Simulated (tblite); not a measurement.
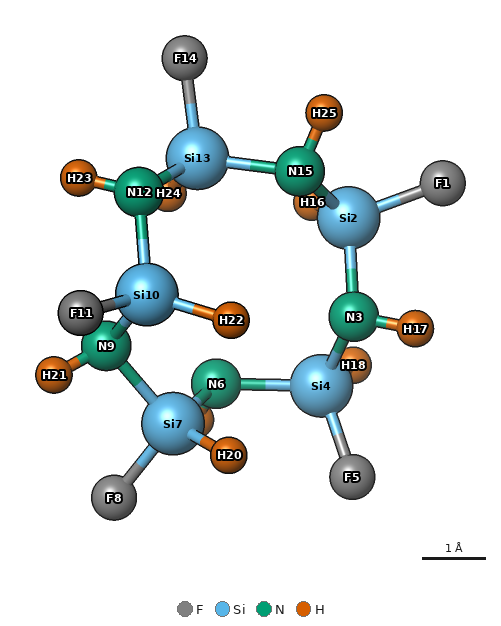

The structure as given in the input (ball-and-stick view, seen at a tilt; atoms are numbered from 1 in the order of the input).

**Si5N5H10F5: geometry relaxation (part 1 of 2)**

- system: Si5N5H10F5
- method: GFN2-xTB geometry optimisation, gas phase (tblite 0.8.0)

**What the program printed**
```
step      E/eV     max force
  0   -1430.00757    2.841
  1   -1430.40784    1.367
  2   -1430.55483    0.873
  3   -1430.80522    1.015
  4   -1431.05828    1.097
  5   -1431.21822    0.949
  6   -1431.38214    0.624
  7   -1431.50482    0.645
  8   -1431.59452    0.489
  9   -1431.65133    0.421
 10   -1431.68759    0.523
 11   -1431.73982    0.531
 12   -1431.80299    0.645
 13   -1431.84679    0.478
 14   -1431.87044    0.286
 15   -1431.89249    0.350
 16   -1431.91889    0.380
 17   -1431.95696    0.409
 18   -1431.99420    0.395
 19   -1432.01350    0.386
 20   -1432.02646    0.236
 21   -1432.03965    0.244
 22   -1432.05449    0.257
 23   -1432.06820    0.211
 24   -1432.07720    0.510
 25   -1432.08370    0.236
 26   -1432.09050    0.165
 27   -1432.09762    0.125
 28   -1432.10270    0.156
 29   -1432.10870    0.134
 30   -1432.11354    0.152
 31   -1432.11851    0.158
 32   -1432.12317    0.147
 33   -1432.12685    0.105
 34   -1432.12890    0.088
 35   -1432.13049    0.121
 36   -1432.13229    0.133
 37   -1432.13415    0.132
 38   -1432.13594    0.092
 39   -1432.13754    0.087
 40   -1432.13872    0.066
 41   -1432.13941    0.049
 42   -1432.13990    0.050
 43   -1432.14048    0.055
 44   -1432.14143    0.081
 45   -1432.14278    0.099
 46   -1432.14427    0.102
 47   -1432.14568    0.089
 48   -1432.14731    0.089
 49   -1432.14954    0.110
 50   -1432.15227    0.110
 51   -1432.15475    0.085
 52   -1432.15638    0.084
 53   -1432.15749    0.087
 54   -1432.15890    0.092
 55   -1432.16093    0.102
 56   -1432.16324    0.130
 57   -1432.16517    0.102
 58   -1432.16705    0.104
 59   -1432.16904    0.100
 60   -1432.17226    0.135
 61   -1432.17613    0.140
 62   -1432.17967    0.140
 63   -1432.18191    0.113
 64   -1432.18362    0.090
 65   -1432.18570    0.093
 66   -1432.18914    0.150
 67   -1432.19131    0.207
 68   -1432.19417    0.188
 69   -1432.19571    0.134
 70   -1432.19770    0.078
 71   -1432.19868    0.096
 72   -1432.20125    0.122
 73   -1432.20458    0.130
 74   -1432.20717    0.142
 75   -1432.20989    0.112
 76   -1432.21262    0.135
 77   -1432.21590    0.126
 78   -1432.21923    0.117
 79   -1432.22198    0.113
 80   -1432.22452    0.117
 81   -1432.22727    0.148
 82   -1432.23014    0.108
 83   -1432.23321    0.131
 84   -1432.23586    0.120
 85   -1432.23754    0.138
 86   -1432.23895    0.113
 87   -1432.24019    0.104
 88   -1432.24150    0.125
 89   -1432.24259    0.118
 90   -1432.24393    0.087
 91   -1432.24490    0.082
 92   -1432.24573    0.060
 93   -1432.24645    0.065
 94   -1432.24731    0.064
 95   -1432.24824    0.066
 96   -1432.24910    0.070
 97   -1432.24980    0.054
 98   -1432.25047    0.051
 99   -1432.25124    0.073
100   -1432.25207    0.080
101   -1432.25286    0.067
102   -1432.25362    0.060
103   -1432.25436    0.058
104   -1432.25508    0.078
105   -1432.25575    0.062
106   -1432.25635    0.067
107   -1432.25693    0.058
108   -1432.25751    0.041
109   -1432.25805    0.061
110   -1432.25863    0.058
111   -1432.25941    0.065
112   -1432.26061    0.085
113   -1432.26175    0.086
114   -1432.26286    0.092
115   -1432.26407    0.089
116   -1432.26535    0.115
117   -1432.26683    0.094
118   -1432.26834    0.102
119   -1432.27067    0.090
120   -1432.27314    0.095
121   -1432.27531    0.102
122   -1432.27628    0.205
123   -1432.27790    0.084
124   -1432.27910    0.100
125   -1432.28156    0.180
126   -1432.28278    0.105
127   -1432.28430    0.085
128   -1432.28550    0.084
129   -1432.28657    0.103
130   -1432.28782    0.092
131   -1432.28992    0.093
132   -1432.29148    0.086
133   -1432.29323    0.093
134   -1432.29468    0.110
135   -1432.29605    0.096
136   -1432.29744    0.071
137   -1432.29891    0.096
138   -1432.30057    0.103
139   -1432.30233    0.095
140   -1432.30422    0.125
141   -1432.30554    0.095
142   -1432.30710    0.099
143   -1432.30930    0.118
144   -1432.31153    0.107
145   -1432.31297    0.104
146   -1432.31392    0.072
147   -1432.31483    0.055
148   -1432.31629    0.068
149   -1432.31708    0.081
150   -1432.31804    0.055
151   -1432.31804    0.055
152   -1432.31837    0.043
153   -1432.31906    0.046
154   -1432.31933    0.037
155   -1432.31997    0.044
156   -1432.32058    0.065
157   -1432.32132    0.064
158   -1432.32185    0.061
159   -1432.32237    0.064
160   -1432.32306    0.064
161   -1432.32408    0.099
162   -1432.32514    0.091
163   -1432.32591    0.069
164   -1432.32643    0.060
165   -1432.32698    0.067
166   -1432.32775    0.097
167   -1432.32858    0.086
168   -1432.32921    0.050
169   -1432.32966    0.047
170   -1432.33020    0.056
171   -1432.33091    0.083
172   -1432.33168    0.073
173   -1432.33234    0.049
174   -1432.33294    0.053
175   -1432.33366    0.066
176   -1432.33464    0.074
177   -1432.33571    0.058
178   -1432.33655    0.048
179   -1432.33719    0.053
180   -1432.33797    0.081
181   -1432.33904    0.101
182   -1432.34037    0.113
183   -1432.34173    0.078
184   -1432.34240    0.056
185   -1432.34294    0.056
186   -1432.34353    0.051
187   -1432.34419    0.059
188   -1432.34480    0.054
189   -1432.34532    0.057
190   -1432.34578    0.049
191   -1432.34625    0.047
192   -1432.34675    0.054
193   -1432.34726    0.060
194   -1432.34771    0.047
195   -1432.34821    0.045
196   -1432.34889    0.060
197   -1432.34979    0.060
198   -1432.35068    0.067
199   -1432.35162    0.065
200   -1432.35254    0.078
201   -1432.35361    0.104
202   -1432.35494    0.103
203   -1432.35639    0.074
204   -1432.35758    0.066
205   -1432.35853    0.112
206   -1432.35918    0.104
207   -1432.36066    0.130
208   -1432.36225    0.078
209   -1432.36422    0.058
210   -1432.36494    0.071
211   -1432.36596    0.098
212   -1432.36709    0.093
213   -1432.36870    0.061
214   -1432.36958    0.061
215   -1432.37005    0.065
216   -1432.37058    0.076
217   -1432.37129    0.080
218   -1432.37223    0.057
219   -1432.37272    0.059
220   -1432.37301    0.030
221   -1432.37315    0.021
222   -1432.37331    0.029
223   -1432.37352    0.039
224   -1432.37373    0.036
225   -1432.37386    0.035
226   -1432.37394    0.014
227   -1432.37400    0.020
228   -1432.37406    0.019
229   -1432.37412    0.021
230   -1432.37417    0.020
231   -1432.37425    0.021
232   -1432.37434    0.021
233   -1432.37441    0.017
234   -1432.37448    0.019
235   -1432.37456    0.023
236   -1432.37469    0.034
237   -1432.37485    0.034
238   -1432.37497    0.017
239   -1432.37504    0.016
240   -1432.37509    0.019
241   -1432.37517    0.031
242   -1432.37529    0.036
243   -1432.37543    0.029
244   -1432.37554    0.021
245   -1432.37563    0.029
246   -1432.37570    0.026
247   -1432.37579    0.025
248   -1432.37589    0.030
249   -1432.37599    0.034
250   -1432.37609    0.028
251   -1432.37619    0.017
252   -1432.37626    0.020
253   -1432.37633    0.023
254   -1432.37640    0.029
255   -1432.37650    0.028
256   -1432.37659    0.018
257   -1432.37666    0.013
258   -1432.37671    0.015
259   -1432.37676    0.016
260   -1432.37682    0.013
261   -1432.37689    0.016
262   -1432.37695    0.014
263   -1432.37699    0.012
264   -1432.37703    0.013
265   -1432.37708    0.012
266   -1432.37713    0.014
267   -1432.37717    0.016
268   -1432.37720    0.014
269   -1432.37724    0.014
270   -1432.37729    0.023
271   -1432.37735    0.026
272   -1432.37741    0.028
273   -1432.37746    0.021
274   -1432.37749    0.012
275   -1432.37752    0.019
276   -1432.37756    0.019
277   -1432.37758    0.014
278   -1432.37761    0.013
279   -1432.37764    0.016
280   -1432.37766    0.015
281   -1432.37770    0.013
282   -1432.37773    0.010
283   -1432.37777    0.009
284   -1432.37780    0.014
285   -1432.37783    0.014
286   -1432.37785    0.012
287   -1432.37788    0.013
288   -1432.37792    0.013
289   -1432.37795    0.015
290   -1432.37797    0.012
291   -1432.37799    0.012
292   -1432.37802    0.016
293   -1432.37805    0.015
294   -1432.37809    0.010
295   -1432.37811    0.010
296   -1432.37814    0.010
297   -1432.37816    0.013
298   -1432.37818    0.012
299   -1432.37820    0.008
300   -1432.37822    0.012
301   -1432.37824    0.016
302   -1432.37826    0.015
303   -1432.37828    0.007
304   -1432.37830    0.007
305   -1432.37831    0.013
306   -1432.37834    0.017
307   -1432.37836    0.016
308   -1432.37839    0.009
309   -1432.37841    0.009
310   -1432.37842    0.013
311   -1432.37844    0.014
312   -1432.37847    0.012
313   -1432.37850    0.012
314   -1432.37851    0.009
315   -1432.37853    0.011
316   -1432.37854    0.010
317   -1432.37856    0.008
318   -1432.37858    0.008
319   -1432.37860    0.011
320   -1432.37861    0.010
321   -1432.37861    0.006
322   -1432.37862    0.005
323   -1432.37863    0.006
324   -1432.37863    0.006
325   -1432.37864    0.006
326   -1432.37864    0.005
327   -1432.37864    0.004
328   -1432.37865    0.006
329   -1432.37866    0.007
330   -1432.37867    0.008
331   -1432.37867    0.007
332   -1432.37868    0.004
333   -1432.37868    0.005
334   -1432.37869    0.005
335   -1432.37870    0.006
336   -1432.37871    0.006
337   -1432.37871    0.005
338   -1432.37872    0.006
339   -1432.37873    0.006
340   -1432.37873    0.005
341   -1432.37874    0.004
```

**Trajectory as extended XYZ (Å, eV, eV/Å), 12 frames, from step=0 to step=341**
```
25
Properties=species:S:1:pos:R:3:forces:R:3 step=0 energy=-1430.00757
F     1.6014    3.1908    1.5149    0.2250   0.5780   0.2910
Si    1.0346    1.7197    1.2651    1.0660  -0.2760   2.4470
N    -0.3524    1.9051    0.3846   -1.1680   1.9780  -1.6720
Si   -1.7130    1.3455    1.1582   -0.8650   0.6460   2.1550
F    -3.0047    1.9244    0.4520   -0.7070   0.6180  -0.3870
N    -1.7166   -0.3239    1.0393   -0.6580  -0.5910   1.5740
Si   -1.9931   -0.8727   -0.5182   -0.4080   0.2430  -1.1970
F    -3.2817   -1.8020   -0.3871   -0.7320  -0.3680  -0.1200
N    -0.7026   -1.9448   -0.7317   -1.2180  -1.2850  -0.0400
Si    0.4281   -1.2304   -1.7313    0.1520   1.7000  -2.1160
F     0.4225   -2.1734   -3.0315    0.0510  -0.1430  -0.4850
N     1.9227   -1.4450   -1.0250    1.3790  -0.6830  -0.1870
Si    2.1344   -0.6414    0.4294   -0.0370  -1.2450   1.1640
F     3.6558   -0.9129    0.8637    0.3420  -0.1830   0.2200
N     2.0591    1.0156    0.1543    1.8140   0.5170  -0.4680
H     0.9256    1.0202    2.5841    0.0660   0.6950  -0.5040
H    -0.4637    2.9049    0.2103   -0.0320  -0.3450  -0.4130
H    -1.7281    1.7275    2.5854   -0.3350  -0.1080  -0.3390
H    -2.4708   -0.6910    1.6081    0.3110  -0.1340   0.3010
H    -2.1983    0.1136   -1.5830   -0.3240  -0.3140   0.2230
H    -1.0817   -2.7286   -1.2393    0.0050  -0.5380   0.2240
H     0.1763    0.1578   -2.1696    0.3400  -0.5950   0.0410
H     2.0729   -2.4235   -0.8648    0.4440  -0.4050  -0.2560
H     1.2646   -1.1879    1.4807    0.3600   0.1000  -0.0450
H     2.9978    1.3764    0.2974   -0.0710   0.1380  -0.4100
25
Properties=species:S:1:pos:R:3:forces:R:3 step=31 energy=-1432.11851
F     1.8551    3.3300    1.2908    0.0140  -0.0010   0.0050
Si    1.1404    1.8901    1.4354    0.0610  -0.0090   0.0570
N    -0.4293    2.1107    0.7713    0.0440   0.1060  -0.0760
Si   -1.9273    1.4836    1.3234    0.0130  -0.0210  -0.0180
F    -3.0137    2.3113    0.4723   -0.0260   0.0260  -0.0440
N    -2.1076   -0.1797    0.9445   -0.0350  -0.1220   0.0940
Si   -2.3096   -0.8921   -0.6109   -0.0430  -0.0030  -0.0220
F    -3.4018   -2.0575   -0.3638   -0.0210  -0.0130  -0.0230
N    -0.9456   -1.7736   -1.1828   -0.1020  -0.0940   0.0070
Si    0.5219   -1.2688   -1.9150   -0.0630  -0.0020   0.0610
F     0.7762   -2.2617   -3.1637    0.0050   0.0610  -0.0190
N     1.8825   -1.5859   -0.9092    0.1380  -0.0250  -0.0720
Si    2.2781   -0.8780    0.6047   -0.0370   0.0520  -0.0010
F     3.8315   -1.2647    0.8196   -0.0420  -0.0350   0.0080
N     2.1837    0.8370    0.5638    0.0710   0.1010  -0.0200
H     1.0386    1.5388    2.8422    0.0340   0.0740  -0.1120
H    -0.4903    2.7384   -0.0177    0.0190  -0.0280   0.0970
H    -2.2095    1.7022    2.7256   -0.0040   0.0270   0.0390
H    -2.1464   -0.8144    1.7272    0.0050   0.0400  -0.1060
H    -2.8286    0.0584   -1.5749    0.0160  -0.0960   0.0750
H    -1.0472   -2.7759   -1.0997   -0.0010   0.0720  -0.0200
H     0.3903    0.0915   -2.3893    0.0630  -0.0230  -0.0510
H     2.5475   -2.2501   -1.2769   -0.0250   0.0500   0.0430
H     1.5221   -1.3624    1.7403    0.0230  -0.0720   0.0080
H     2.8781    1.2968   -0.0113   -0.1050  -0.0650   0.0920
25
Properties=species:S:1:pos:R:3:forces:R:3 step=62 energy=-1432.17967
F     1.9366    3.3870    1.0731    0.0810   0.0130  -0.0020
Si    1.2441    1.9864    1.4756   -0.0810   0.0750   0.0260
N    -0.3490    2.1648    0.8472   -0.0580   0.0420  -0.1200
Si   -1.8597    1.4440    1.2374   -0.0260   0.0100   0.0130
F    -2.8796    2.2177    0.2579    0.0230  -0.0250  -0.0260
N    -1.9935   -0.2358    0.9018   -0.0070  -0.0260   0.0010
Si   -2.3572   -1.0329   -0.5827    0.0260  -0.0330  -0.0400
F    -3.3264   -2.2600   -0.1708   -0.0020   0.0270   0.0020
N    -1.0120   -1.8449   -1.2892    0.0230  -0.0130  -0.0010
Si    0.4582   -1.2139   -1.9236   -0.0450   0.0050  -0.0410
F     0.7898   -2.1012   -3.2341   -0.0010   0.0020   0.0300
N     1.8358   -1.4908   -0.9240   -0.0530  -0.0310  -0.0480
Si    2.1656   -0.9081    0.6589   -0.0220   0.0040  -0.0530
F     3.6649   -1.4432    0.9332   -0.0150  -0.0030   0.0260
N     2.2320    0.8092    0.7092    0.0470   0.0630   0.0100
H     1.2252    1.9185    2.9248    0.0450  -0.0640  -0.0090
H    -0.4361    2.9515    0.2182   -0.0030  -0.0850   0.0340
H    -2.3248    1.7045    2.5878    0.0220   0.0010   0.0390
H    -1.9487   -0.8477    1.6999    0.0550   0.0280  -0.0010
H    -3.0678   -0.1643   -1.4968   -0.0060  -0.0440   0.0400
H    -1.1359   -2.8428   -1.3885    0.0290   0.0980  -0.0090
H     0.2940    0.1560   -2.3605    0.0180  -0.0020   0.0290
H     2.5168   -2.1262   -1.3106    0.0060   0.0110   0.0350
H     1.3177   -1.4113    1.7164   -0.0260  -0.0220   0.0330
H     2.9990    1.2077    0.1852   -0.0310  -0.0290   0.0310
25
Properties=species:S:1:pos:R:3:forces:R:3 step=93 energy=-1432.24645
F     2.0616    3.3990    0.9947   -0.0050  -0.0140   0.0010
Si    1.2838    2.0677    1.4707    0.0150   0.0500   0.0300
N    -0.2814    2.2102    0.7724   -0.0010   0.0070   0.0080
Si   -1.7618    1.4107    1.1303   -0.0190  -0.0100  -0.0250
F    -2.7690    2.0265    0.0380   -0.0290   0.0340  -0.0010
N    -1.7720   -0.2850    0.8726    0.0090  -0.0290   0.0070
Si   -2.3595   -1.1835   -0.4750   -0.0160  -0.0090  -0.0060
F    -3.0658   -2.5126    0.1159    0.0240   0.0350   0.0260
N    -1.0875   -1.8062   -1.4523    0.0020  -0.0060  -0.0070
Si    0.3887   -1.0861   -1.9651    0.0100   0.0270  -0.0020
F     0.7899   -1.8678   -3.3205    0.0010   0.0030   0.0250
N     1.7081   -1.4259   -0.9067   -0.0010  -0.0020  -0.0170
Si    1.9358   -0.9063    0.7147    0.0180  -0.0090   0.0030
F     3.3049   -1.6339    1.1624    0.0540  -0.0320  -0.0160
N     2.2345    0.7821    0.8434    0.0120   0.0410  -0.0020
H     1.2480    2.1031    2.9244   -0.0110  -0.0200  -0.0380
H    -0.3865    3.0000    0.1546    0.0180  -0.0200  -0.0100
H    -2.3040    1.7284    2.4420    0.0090   0.0070  -0.0060
H    -1.2882   -0.8301    1.5653   -0.0070  -0.0040   0.0200
H    -3.3798   -0.4345   -1.1736    0.0030  -0.0260  -0.0120
H    -1.2250   -2.7582   -1.7550   -0.0120   0.0090  -0.0300
H     0.2425    0.3178   -2.2768   -0.0170   0.0070  -0.0060
H     2.4142   -2.0448   -1.2750   -0.0150   0.0030   0.0260
H     0.9302   -1.3253    1.6675   -0.0080  -0.0090   0.0160
H     3.1277    1.0790    0.4772   -0.0340  -0.0320   0.0170
```

Time and hardware: the GFN2-xTB geometry optimisation behind this (25 atoms in its input) took 6.9 s of wall time on one thread of Arm Neoverse V1. The host was shared with other jobs, which can slow a run.
